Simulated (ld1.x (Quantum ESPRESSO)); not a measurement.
## Pseudopotential generation, with input and output: Bi

- system: bismuth (Bi, Z = 83), core [Xe] 4f14, reference valence 5d10 6s1.5 6p3.5, valence charge 15.
- method: PAW potential, LDA (PZ), scalar-relativistic, made with ld1.x (Quantum ESPRESSO) 7.5

## Input
```
 &input
   title='Bi', zed=83., rel=1, dft='PZ', iswitch=3,
   config='[Xe] 4f14 5d10 6s1.5 6p3.5',
   nld=3, rlderiv=2.60, eminld=-4.0, emaxld=5.0, deld=0.02
 /
 &inputp
   pseudotype=3, lpaw=.true., tm=.true., lloc=-1, rcloc=1.10,
   nlcc=.true., new_core_ps=.true., rcore=0.90,
   which_augfun='PSQ', rmatch_augfun_nc=.true.,
   file_pseudopw='Bi.UPF', file_wfcaegen='ae.wfc', file_wfcncgen='nc.wfc', file_beta='beta', file_chi='chi', file_wfcusgen='us.wfc'
 /
6
6S  1  0   1.50   0.00  0.85  1.00  0.0
6S  1  0   0.00   4.05  0.85  1.00  0.0
6P  2  1   3.50   0.00  1.85  2.40  0.0
6P  2  1   0.00   0.35  1.85  2.40  0.0
5D  3  2  10.00   0.00  1.15  1.35  0.0
5D  3  2   0.00  -1.05  1.15  1.35  0.0
 &test
   configts(1)='5d10 6s1.5 6p3.5'
 /
```

Hardware: 1 CPU thread, shared host.

Run as:
```bash
ld1.x < Bi.in > Bi.out
```

## The program's output
```
     Program LD1 v.7.5
     --------------------------- All-electron run ----------------------------

     Bi
     scalar relativistic calculation

     atomic number is 83.00
     dft =PZ   lsd =0 sic =0 latt =0  beta=0.20 tr2=1.0E-14
     Exchange-correlation= PZ
                           (   1   1   0   0   0   0   0)
     mesh =1283 r(mesh) = 100.09897 a.u. xmin = -7.00 dx = 0.01250
     1 Ry =  13.60569312 eV, c = 137.03599908

     n l     nl                  e(Ry)          e(Ha)          e(eV)
     1 0     1S 1( 2.00)     -6660.3711     -3330.1856    -90618.9658
     2 0     2S 1( 2.00)     -1196.8292      -598.4146    -16283.6907
     2 1     2P 1( 6.00)     -1023.9781      -511.9891    -13931.9320
     3 0     3S 1( 2.00)      -288.9241      -144.4621     -3931.0129
     3 1     3P 1( 6.00)      -239.5606      -119.7803     -3259.3881
     4 0     4S 1( 2.00)       -66.3094       -33.1547      -902.1852
     4 1     4P 1( 6.00)       -50.1352       -25.0676      -682.1246
     3 2     3D 1(10.00)      -189.9629       -94.9814     -2584.5767
     5 0     5S 1( 2.00)       -11.6795        -5.8397      -158.9074
     5 1     5P 1( 6.00)        -7.1169        -3.5584       -96.8297
     4 2     4D 1(10.00)       -31.6628       -15.8314      -430.7949
     4 3     4F 1(14.00)       -11.3074        -5.6537      -153.8445
     5 2     5D 1(10.00)        -2.0580        -1.0290       -28.0008
     6 0     6S 1( 1.50)        -1.1238        -0.5619       -15.2895
     6 1     6P 1( 3.50)        -0.3755        -0.1878        -5.1092

     final scf error:  3.4E-15 reached in  30 iterations

     Etot =  -43038.265948 Ry,  -21519.132974 Ha, -585565.439037 eV

     Ekin =   48824.224509 Ry,   24412.112255 Ha,  664287.415644 eV
     Encl = -107614.554492 Ry,  -53807.277246 Ha,-1464170.603989 eV
     Eh   =   16518.280602 Ry,    8259.140301 Ha,  224742.656785 eV
     Exc  =    -766.216567 Ry,    -383.108284 Ha,  -10424.907477 eV

     normalization and overlap integrals

     s(1S/1S) =  1.000000  <r> =   0.0158  <r2> =    0.0003  r(max) =   0.0096
     s(2S/2S) =  1.000000  <r> =   0.0665  <r2> =    0.0052  r(max) =   0.0561
     s(2P/2P) =  1.000000  <r> =   0.0606  <r2> =    0.0045  r(max) =   0.0471
     s(3S/3S) =  1.000000  <r> =   0.1717  <r2> =    0.0337  r(max) =   0.1582
     s(3P/3P) =  1.000000  <r> =   0.1738  <r2> =    0.0350  r(max) =   0.1582
     s(4S/4S) =  1.000000  <r> =   0.3773  <r2> =    0.1606  r(max) =   0.3565
     s(4P/4P) =  1.000000  <r> =   0.4029  <r2> =    0.1844  r(max) =   0.3748
     s(3D/3D) =  1.000000  <r> =   0.1575  <r2> =    0.0290  r(max) =   0.1295
     s(5S/5S) =  1.000000  <r> =   0.8299  <r2> =    0.7715  r(max) =   0.7739
     s(5P/5P) =  1.000000  <r> =   0.9473  <r2> =    1.0117  r(max) =   0.8553
     s(4D/4D) =  1.000000  <r> =   0.4227  <r2> =    0.2062  r(max) =   0.3795
     s(4F/4F) =  1.000000  <r> =   0.4411  <r2> =    0.2322  r(max) =   0.3434
     s(5D/5D) =  1.000000  <r> =   1.2333  <r2> =    1.7615  r(max) =   1.0316
     s(6S/6S) =  1.000000  <r> =   2.1518  <r2> =    5.2402  r(max) =   1.8564
     s(6P/6P) =  1.000000  <r> =   2.9918  <r2> =   10.3496  r(max) =   2.4137

     ------------------------ End of All-electron run ------------------------

     --------------------- Generating PAW atomic setup --------------------

      Generating local potential from pseudized AE potential:
      Matching radius rcloc =   1.1000

      Local pseudo, rcloc= 1.112 Estimated cut-off energy=    20.25 Ry

      Computing core charge for nlcc:

       r > 0.91 : true rho core
      Core charge pseudized with two Bessel functions
      Integrated core pseudo-charge :  19.73
      Wfc-us  6S rcutus= 1.006  Estimated cut-off energy=    81.66 Ry
      Wfc-us  6S rcutus= 1.006  Estimated cut-off energy=    93.31 Ry
      Wfc-us  6P rcutus= 2.414  Estimated cut-off energy=    12.83 Ry
      Wfc-us  6P rcutus= 2.414  Estimated cut-off energy=    14.06 Ry
      Wfc-us  5D rcutus= 1.358  Estimated cut-off energy=    62.75 Ry
      Wfc-us  5D rcutus= 1.358  Estimated cut-off energy=    65.98 Ry

     Required augmentation: PSQ   radius:    2.400000

     Q pseudized with Bessel functions
     Expected ecutrho=     388.1034 due to l1=  0   l2=  2

     Estimated PAW energy = -882.893356 Ryd

     The PAW screened D coefficients
     4.09201     8.29547     0.00000     0.00000     0.00000     0.00000
     8.29547    16.95437     0.00000     0.00000     0.00000     0.00000
     0.00000     0.00000     1.00084     0.97949     0.00000     0.00000
     0.00000     0.00000     0.97949     0.96128     0.00000     0.00000
     0.00000     0.00000     0.00000     0.00000     2.04935     1.33185
     0.00000     0.00000     0.00000     0.00000     1.33185     0.86886

     The PAW descreened D coefficients (US)
     0.13388     8.57017     0.00000     0.00000     0.00000     0.00000
     8.57017     1.04324     0.00000     0.00000     0.00000     0.00000
     0.00000     0.00000     1.53546     1.40316     0.00000     0.00000
     0.00000     0.00000     1.40316     1.27665     0.00000     0.00000
     0.00000     0.00000     0.00000     0.00000     1.61049     1.04958
     0.00000     0.00000     0.00000     0.00000     1.04958     0.68792

     ------------------- End of pseudopotential generation -------------------

     --------------------------- All-electron run ----------------------------

     Bi
     scalar relativistic calculation

     atomic number is 83.00
     dft = SLA  PZ   NOGX NOGC   lsd =0 sic =0 latt =0  beta=0.20 tr2=1.0E-14
     Exchange-correlation=  SLA  PZ   NOGX NOGC
                           (   1   1   0   0   0   0   0)
     mesh =1283 r(mesh) = 100.09897 a.u. xmin = -7.00 dx = 0.01250
     1 Ry =  13.60569312 eV, c = 137.03599908

     n l     nl                  e(Ry)          e(Ha)          e(eV)
     1 0     1S 1( 2.00)     -6660.3711     -3330.1856    -90618.9658
     2 0     2S 1( 2.00)     -1196.8292      -598.4146    -16283.6907
     2 1     2P 1( 6.00)     -1023.9781      -511.9891    -13931.9320
     3 0     3S 1( 2.00)      -288.9241      -144.4621     -3931.0129
     3 1     3P 1( 6.00)      -239.5606      -119.7803     -3259.3881
     4 0     4S 1( 2.00)       -66.3094       -33.1547      -902.1852
     4 1     4P 1( 6.00)       -50.1352       -25.0676      -682.1246
     3 2     3D 1(10.00)      -189.9629       -94.9814     -2584.5767
     5 0     5S 1( 2.00)       -11.6795        -5.8397      -158.9074
     5 1     5P 1( 6.00)        -7.1169        -3.5584       -96.8297
     4 2     4D 1(10.00)       -31.6628       -15.8314      -430.7949
     4 3     4F 1(14.00)       -11.3074        -5.6537      -153.8445
     5 2     5D 1(10.00)        -2.0580        -1.0290       -28.0008
     6 0     6S 1( 1.50)        -1.1238        -0.5619       -15.2895
     6 1     6P 1( 3.50)        -0.3755        -0.1878        -5.1092

     final scf error:  3.4E-15 reached in  30 iterations

     Etot =  -43038.265948 Ry,  -21519.132974 Ha, -585565.439037 eV

     Ekin =   48824.224509 Ry,   24412.112255 Ha,  664287.415644 eV
     Encl = -107614.554492 Ry,  -53807.277246 Ha,-1464170.603989 eV
     Eh   =   16518.280602 Ry,    8259.140301 Ha,  224742.656785 eV
     Exc  =    -766.216567 Ry,    -383.108284 Ha,  -10424.907477 eV

     normalization and overlap integrals

     s(1S/1S) =  1.000000  <r> =   0.0158  <r2> =    0.0003  r(max) =   0.0096
     s(2S/2S) =  1.000000  <r> =   0.0665  <r2> =    0.0052  r(max) =   0.0561
     s(2P/2P) =  1.000000  <r> =   0.0606  <r2> =    0.0045  r(max) =   0.0471
     s(3S/3S) =  1.000000  <r> =   0.1717  <r2> =    0.0337  r(max) =   0.1582
     s(3P/3P) =  1.000000  <r> =   0.1738  <r2> =    0.0350  r(max) =   0.1582
     s(4S/4S) =  1.000000  <r> =   0.3773  <r2> =    0.1606  r(max) =   0.3565
     s(4P/4P) =  1.000000  <r> =   0.4029  <r2> =    0.1844  r(max) =   0.3748
     s(3D/3D) =  1.000000  <r> =   0.1575  <r2> =    0.0290  r(max) =   0.1295
     s(5S/5S) =  1.000000  <r> =   0.8299  <r2> =    0.7715  r(max) =   0.7739
     s(5P/5P) =  1.000000  <r> =   0.9473  <r2> =    1.0117  r(max) =   0.8553
     s(4D/4D) =  1.000000  <r> =   0.4227  <r2> =    0.2062  r(max) =   0.3795
     s(4F/4F) =  1.000000  <r> =   0.4411  <r2> =    0.2322  r(max) =   0.3434
     s(5D/5D) =  1.000000  <r> =   1.2333  <r2> =    1.7615  r(max) =   1.0316
     s(6S/6S) =  1.000000  <r> =   2.1518  <r2> =    5.2402  r(max) =   1.8564
     s(6P/6P) =  1.000000  <r> =   2.9918  <r2> =   10.3496  r(max) =   2.4137

     ------------------------ End of All-electron run ------------------------

     Computing logarithmic derivative in   2.58553

       Warning: n=1, l=0 expected 0 nodes, found 1
       Setting wfc to zero for this iteration
       (This warning will only be printed once per wavefunction)

       Zero norm: self consistency problem; state:  2 (l=  0, j=0.0)
       Zero norm: self consistency problem; state:  2 (l=  0, j=0.0)
       Zero norm: self consistency problem; state:  2 (l=  0, j=0.0)
       Zero norm: self consistency problem; state:  2 (l=  0, j=0.0)
       Zero norm: self consistency problem; state:  2 (l=  0, j=0.0)
       Zero norm: self consistency problem; state:  2 (l=  0, j=0.0)
       Zero norm: self consistency problem; state:  2 (l=  0, j=0.0)
       Zero norm: self consistency problem; state:  2 (l=  0, j=0.0)
       Zero norm: self consistency problem; state:  2 (l=  0, j=0.0)
       Zero norm: self consistency problem; state:  2 (l=  0, j=0.0)
       Zero norm: self consistency problem; state:  2 (l=  0, j=0.0)
       Zero norm: self consistency problem; state:  2 (l=  0, j=0.0)
       Zero norm: self consistency problem; state:  2 (l=  0, j=0.0)
       Zero norm: self consistency problem; state:  2 (l=  0, j=0.0)
       Zero norm: self consistency problem; state:  2 (l=  0, j=0.0)
       Zero norm: self consistency problem; state:  2 (l=  0, j=0.0)
       Zero norm: self consistency problem; state:  2 (l=  0, j=0.0)
       Zero norm: self consistency problem; state:  2 (l=  0, j=0.0)
       Zero norm: self consistency problem; state:  2 (l=  0, j=0.0)
       Zero norm: self consistency problem; state:  2 (l=  0, j=0.0)
       Zero norm: self consistency problem; state:  2 (l=  0, j=0.0)
       Zero norm: self consistency problem; state:  2 (l=  0, j=0.0)
       Zero norm: self consistency problem; state:  2 (l=  0, j=0.0)
       Zero norm: self consistency problem; state:  2 (l=  0, j=0.0)
       Zero norm: self consistency problem; state:  2 (l=  0, j=0.0)
       Zero norm: self consistency problem; state:  2 (l=  0, j=0.0)
       Zero norm: self consistency problem; state:  2 (l=  0, j=0.0)
       Zero norm: self consistency problem; state:  2 (l=  0, j=0.0)
       Zero norm: self consistency problem; state:  2 (l=  0, j=0.0)
       Zero norm: self consistency problem; state:  2 (l=  0, j=0.0)
       Zero norm: self consistency problem; state:  2 (l=  0, j=0.0)
       Zero norm: self consistency problem; state:  2 (l=  0, j=0.0)
       Zero norm: self consistency problem; state:  2 (l=  0, j=0.0)
       Zero norm: self consistency problem; state:  2 (l=  0, j=0.0)
       Zero norm: self consistency problem; state:  2 (l=  0, j=0.0)
       Zero norm: self consistency problem; state:  2 (l=  0, j=0.0)
       Zero norm: self consistency problem; state:  2 (l=  0, j=0.0)

 %%%%%%%%%%%%%%%%%%%%%%%%%%%%%%%%%%%%%%%%%%%%%%%%%%%%%%%%%%%%%%%%%%%%%%%%%%%%%%
     Error in routine run_pseudo (1):
     Errors in PS-KS equation
 %%%%%%%%%%%%%%%%%%%%%%%%%%%%%%%%%%%%%%%%%%%%%%%%%%%%%%%%%%%%%%%%%%%%%%%%%%%%%%

     stopping ...
```

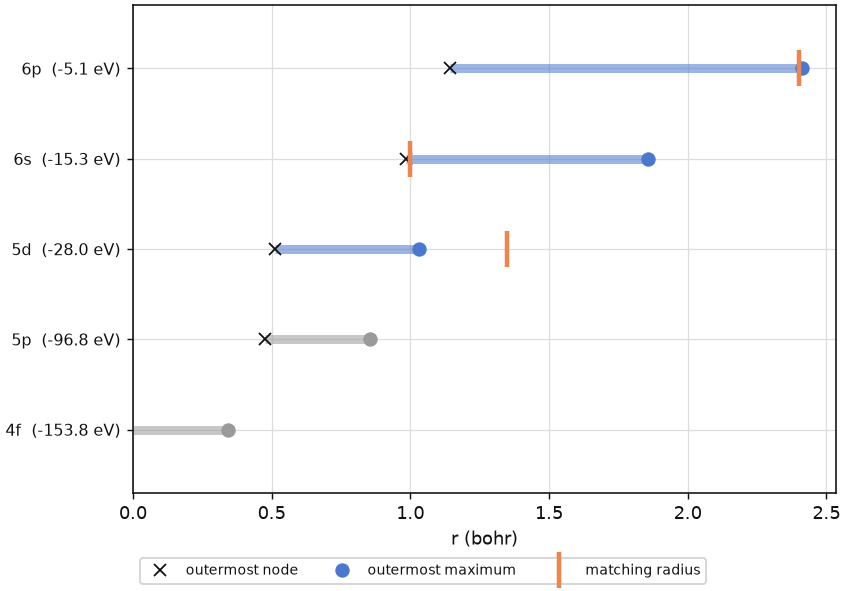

*Outer shells of the all-electron reference atom: each bar runs from the outermost node (or the nucleus) to the outermost maximum of u(r); the tick is the radius chosen for the pseudo-wave. Shells without a tick have no pseudo-wave of their own. Levels, nodes and maxima are from ld1.x, scalar-relativistic.*

- Radii against the shells: 5d: 1.35 bohr, outside the maximum; 6s: 1.00 bohr, between node and maximum; 6p: 2.40 bohr, between node and maximum.

## Outcome

- outcome: ended with an error
- wall time: 0.89 s

## Diagnosis

The generator stopped with the message “run_pseudo: Errors in PS-KS equation”. In words: the pseudo-atom solver did not find the valence states with the expected number of nodes, which is the usual sign of a ghost state.
